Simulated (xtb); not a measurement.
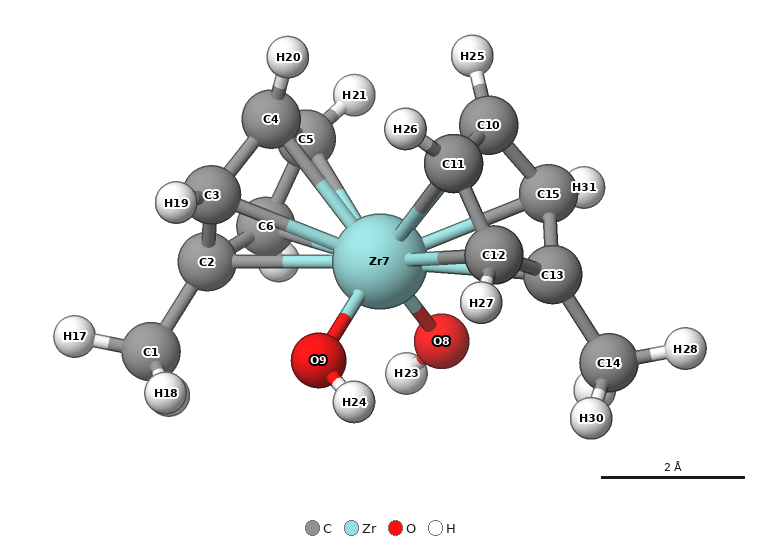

The input geometry (ball-and-stick view, seen at a tilt; atoms are numbered from 1 in the order of the input). Sticks mark near contacts.

## C12H16O2Zr: geometry relaxation (part 1 of 6)

System: C12H16O2Zr, SMILES C[C]12[CH]3[CH]4[CH]5[CH]1[Zr]45321678([OH])([OH])[CH]2[CH]1[CH]6[C]7(C)[CH]28.
Method: GFN1-xTB (xtb 6.7.1).

The geometry comes from this level: PBE0-D4/def2-TZVP.

**Input file (mol.coord)**
```
$coord
     -4.548570781974      4.061966304883      2.983499605559  c
     -2.227609155709      4.124894184833      1.391972263399  c
      0.292718576705      4.180074187672      2.291292926109  c
      1.941126675216      4.258875767069      0.208058846321  c
      0.459014475672      4.203506791618     -2.012936267951  c
     -2.101564423196      4.144169391304     -1.266494448724  c
     -0.094108361006     -0.051400550590      0.023243631333  zr
     -2.777897403200     -1.377988290077     -2.278064843236  o
     -1.475687130720     -0.961492652210      3.417569696386  o
      4.204640627292     -0.877966757501     -1.872718589504  c
      4.361109950411     -1.547496723456      0.708080378897  c
      2.859533571784     -3.723894301188      1.063726835552  c
      1.741949541680     -4.392857349305     -1.257234790714  c
      0.013417055485     -6.559239378576     -1.750075364016  c
      2.575696707865     -2.605365408022     -3.066836527655  c
     -6.230616005504      3.730886287849      1.835868930074  h
     -4.807652233660      5.857206123278      3.974283012700  h
     -4.415156117576      2.556799446619      4.389266869668  h
      0.841306070683      4.111666101961      4.256797068332  h
      3.978251437562      4.332764058542      0.293852412379  h
      1.152166018184      4.230151929975     -3.933086983184  h
     -3.705186012554      4.097304183414     -2.530343280874  h
     -4.401361116866     -0.601121880243     -2.449651975352  h
     -1.525386927798     -2.658655684736      4.038533700938  h
      5.153661087079      0.690316953326     -2.768826717802  h
      5.451103979095     -0.589972496108      2.144272233613  h
      2.591759379924     -4.703906269418      2.835345077389  h
      0.943729226638     -7.989573082305     -2.916603300747  h
     -1.680911387855     -5.916543523591     -2.737835209358  h
     -0.565972974325     -7.465929973171      0.010015548461  h
      1.997062568505     -2.556799446619     -5.024214847543  h
$end
```

**File xcontrol**
```
$chrg 0
$spin 0
$end
```

Command:
```bash
xtb mol.coord -I xcontrol --gfn 1 --opt vtight > xtb.out 2> xtb.err
```

**Log**
```
* xtb version 6.7.1
   ID    Z sym.   atoms
    1    6 c      1-6, 10-15
    2   40 zr     7
    3    8 o      8, 9
    4    1 h      16-31

           -------------------------------------------------
          |                Calculation Setup                |
           -------------------------------------------------

          program call               : xtb mol.coord -I xcontrol --gfn 1 --opt vtight
          coordinate file            : mol.coord
          omp threads                :                     1

           -------------------------------------------------
          |                 G F N 1 - x T B                 |
           -------------------------------------------------

      * Hamiltonian:
        H0-scaling (s, p, d)           1.850000    2.250000    2.000000
        zeta-weighting                 0.000000
      * Dispersion:
        s8                             2.400000
        a1                             0.630000
        a2                             5.000000
        s9                             0.000000
      * Repulsion:
        kExp                           1.500000
        rExp                           1.000000
      * Coulomb:
        alpha                          2.000000
        third order                    atomic
        anisotropic                    false
      * Halogen bond correction:
        rad-scale                      1.300000
        damping                        0.440000

          ...................................................
          :                      SETUP                      :
          :.................................................:
          :  # basis functions                  98          :
          :  # atomic orbitals                  97          :
          :  # shells                           63          :
          :  # electrons                        80          :
          :  # halogen bonds                     0          :
          :  max. iterations                   250          :
          :  Hamiltonian                  GFN1-xTB          :
          :  restarted?                      false          :
          :  GBSA solvation                  false          :
          :  PC potential                    false          :
          :  electronic temp.          300.0000000     K    :
          :  accuracy                    1.0000000          :
          :  -> integral cutoff          0.2500000E+02      :
          :  -> integral neglect         0.1000000E-07      :
          :  -> SCF convergence          0.1000000E-05 Eh   :
          :  -> wf. convergence          0.2000000E-04 e    :
          :  Broyden damping             0.4000000          :
          :  net charge                          0          :
          :  unpaired electrons                  0          :
          ...................................................

 iter      E             dE          RMSdq      gap      omega  full diag
   1    -45.3893383 -0.453893E+02  0.951E+00    1.82       0.0  T
   2    -45.4571947 -0.678565E-01  0.600E+00    3.17       1.0  T
   3    -45.1869858  0.270209E+00  0.432E+00    1.25       1.0  T
   4    -45.4625827 -0.275597E+00  0.884E-01    2.96       1.0  T
   5    -45.4773988 -0.148161E-01  0.375E-01    2.68       1.0  T
   6    -45.4798670 -0.246820E-02  0.153E-01    2.54       1.0  T
   7    -45.4801319 -0.264960E-03  0.682E-02    2.51       1.0  T
   8    -45.4802004 -0.685176E-04  0.150E-02    2.48       1.2  T
   9    -45.4802039 -0.343495E-05  0.384E-04    2.48      46.7  T
  10    -45.4802039 -0.274783E-08  0.313E-04    2.48      57.4  T
  11    -45.4802039 -0.184341E-08  0.761E-05    2.48     235.9  T
  12    -45.4802039 -0.116557E-09  0.245E-05    2.48     733.8  T

   *** convergence criteria satisfied after 12 iterations ***

         #    Occupation            Energy/Eh            Energy/eV
      -------------------------------------------------------------
         1        2.0000           -0.7348096             -19.9952
       ...           ...                  ...                  ...
        34        2.0000           -0.4571641             -12.4401
        35        2.0000           -0.4545302             -12.3684
        36        2.0000           -0.4515647             -12.2877
        37        2.0000           -0.4037440             -10.9864
        38        2.0000           -0.4030712             -10.9681
        39        2.0000           -0.3957853             -10.7699
        40        2.0000           -0.3883044             -10.5663 (HOMO)
        41                         -0.2972344              -8.0882 (LUMO)
        42                         -0.2949465              -8.0259
        43                         -0.2901995              -7.8967
        44                         -0.2766962              -7.5293
        45                         -0.2520944              -6.8598
       ...                                ...                  ...
        97                          1.9008237              51.7240
      -------------------------------------------------------------
                  HL-Gap            0.0910699 Eh            2.4781 eV
             Fermi-level           -0.3427694 Eh           -9.3272 eV

 SCC (total)                   0 d,  0 h,  0 min,  0.091 sec
 SCC setup                      ...        0 min,  0.000 sec (  0.382%)
 Dispersion                     ...        0 min,  0.000 sec (  0.270%)
 classical contributions        ...        0 min,  0.000 sec (  0.096%)
 integral evaluation            ...        0 min,  0.015 sec ( 16.696%)
 iterations                     ...        0 min,  0.024 sec ( 26.216%)
 molecular gradient             ...        0 min,  0.050 sec ( 55.605%)
 printout                       ...        0 min,  0.001 sec (  0.710%)

         :::::::::::::::::::::::::::::::::::::::::::::::::::::
         ::                     SUMMARY                     ::
         :::::::::::::::::::::::::::::::::::::::::::::::::::::
         :: total energy             -44.885684369889 Eh    ::
         :: gradient norm              0.059755787477 Eh/a0 ::
         :: HOMO-LUMO gap              2.478138520618 eV    ::
         ::.................................................::
         :: SCC energy               -45.480203875645 Eh    ::
         :: -> electrostatic           0.175413001876 Eh    ::
         :: repulsion energy           0.613649641083 Eh    ::
         :: dispersion energy         -0.019130135327 Eh    ::
         :: halogen bond corr.         0.000000000000 Eh    ::
         :: add. restraining           0.000000000000 Eh    ::
         :: total charge              -0.000000000000 e     ::
         :::::::::::::::::::::::::::::::::::::::::::::::::::::

      -----------------------------------------------------------
     |                   =====================                   |
     |                        A N C O P T                        |
     |                   =====================                   |
     |               Approximate Normal Coordinate               |
     |                Rational Function Optimizer                |
      -----------------------------------------------------------
      -----------------------------------------------------------
     |                   =====================                   |
     |                        A N C O P T                        |
     |                   =====================                   |
     |               Approximate Normal Coordinate               |
     |                Rational Function Optimizer                |
      -----------------------------------------------------------

          ...................................................
          :                      SETUP                      :
          :.................................................:
          :   optimization level         verytight          :
          :   max. optcycles                   620          :
          :   ANC micro-cycles                  20          :
          :   degrees of freedom                87          :
          :.................................................:
          :   RF solver                   davidson          :
          :   write xtbopt.log                true          :
          :   linear?                        false          :
          :   energy convergence         0.1000000E-06 Eh   :
          :   grad. convergence          0.2000000E-03 Eh/α :
          :   maxmium RF displ.          1.0000000          :
          :   Hlow (freq-cutoff)         0.1000000E-01      :
          :   Hmax (freq-cutoff)         5.0000000          :
          :   S6 in model hess.         20.0000000          :
          ...................................................

generating ANC from exact Hessian ...
Using Lindh-Hessian (1995)
 Shifting diagonal of input Hessian by    9.7540280257166212E-003
 Lowest  eigenvalues of input Hessian
    0.000000    0.000000    0.000000    0.000000    0.000000    0.000000
    0.010000    0.010080    0.010636    0.010982    0.011518    0.012164
    0.012267    0.012863    0.013415    0.014858    0.016451    0.018536
 Highest eigenvalues
    1.731688    1.731911    1.773823    1.773970    1.791553    1.791712

........................................................................
.............................. CYCLE    1 ..............................
........................................................................

 iter      E             dE          RMSdq      gap      omega  full diag
   1    -45.4802039 -0.454802E+02  0.188E-06    2.48       0.0  T
   2    -45.4802039  0.142109E-12  0.113E-06    2.48   15919.6  T
   3    -45.4802039  0.355271E-13  0.718E-07    2.48   25001.9  T
     SCC iter.                  ...        0 min,  0.007 sec
     gradient                   ...        0 min,  0.049 sec
 * total energy  :   -44.8856844 Eh     change       -0.1222134E-10 Eh
   gradient norm :     0.0597556 Eh/α   predicted     0.0000000E+00 (-100.00%)
   displ. norm   :     0.3598806 α      lambda       -0.1315283E-01
   maximum displ.:     0.2191829 α      in ANC's #24, #32, #28, ...

........................................................................
.............................. CYCLE    2 ..............................
........................................................................

 iter      E             dE          RMSdq      gap      omega  full diag
   1    -45.4789933 -0.454790E+02  0.664E-02    2.65       0.0  T
   2    -45.4790810 -0.876193E-04  0.411E-02    2.67       1.0  T
   3    -45.4791193 -0.383772E-04  0.119E-02    2.65       1.5  T
   4    -45.4791202 -0.888113E-06  0.489E-03    2.65       3.7  T
   5    -45.4791203 -0.605951E-07  0.979E-04    2.65      18.4  T
   6    -45.4791203 -0.893090E-08  0.357E-04    2.65      50.3  T
   7    -45.4791203 -0.104681E-08  0.138E-04    2.65     130.2  T
   8    -45.4791203 -0.166089E-09  0.220E-05    2.65     817.0  T
     SCC iter.                  ...        0 min,  0.018 sec
     gradient                   ...        0 min,  0.051 sec
 * total energy  :   -44.8944236 Eh     change       -0.8739232E-02 Eh
   gradient norm :     0.0217923 Eh/α   predicted    -0.7428703E-02 ( -15.00%)
   displ. norm   :     0.2652101 α      lambda       -0.2857628E-02
   maximum displ.:     0.1164913 α      in ANC's #4, #8, #3, ...

........................................................................
.............................. CYCLE    3 ..............................
........................................................................

 iter      E             dE          RMSdq      gap      omega  full diag
   1    -45.4814703 -0.454815E+02  0.427E-02    2.73       0.0  T
   2    -45.4815749 -0.104582E-03  0.188E-02    2.71       1.0  T
   3    -45.4815818 -0.691666E-05  0.701E-03    2.71       2.6  T
   4    -45.4815821 -0.259024E-06  0.460E-03    2.71       3.9  T
   5    -45.4815823 -0.182505E-06  0.101E-03    2.71      17.8  T
   6    -45.4815823 -0.173800E-07  0.422E-04    2.71      42.5  T
   7    -45.4815823 -0.149267E-08  0.137E-04    2.71     131.5  T
   8    -45.4815823 -0.914255E-10  0.282E-05    2.71     636.5  T
     SCC iter.                  ...        0 min,  0.018 sec
     gradient                   ...        0 min,  0.029 sec
 * total energy  :   -44.8958359 Eh     change       -0.1412328E-02 Eh
   gradient norm :     0.0124203 Eh/α   predicted    -0.1529314E-02 (   8.28%)
   displ. norm   :     0.1517754 α      lambda       -0.5217884E-03
   maximum displ.:     0.0680796 α      in ANC's #4, #3, #8, ...

........................................................................
.............................. CYCLE    4 ..............................
........................................................................
```

The xtb run behind this (31 atoms in its input) took 1.3 s of wall time on one thread of Intel Xeon at 2.7 GHz. The host was shared, so the time is rough.
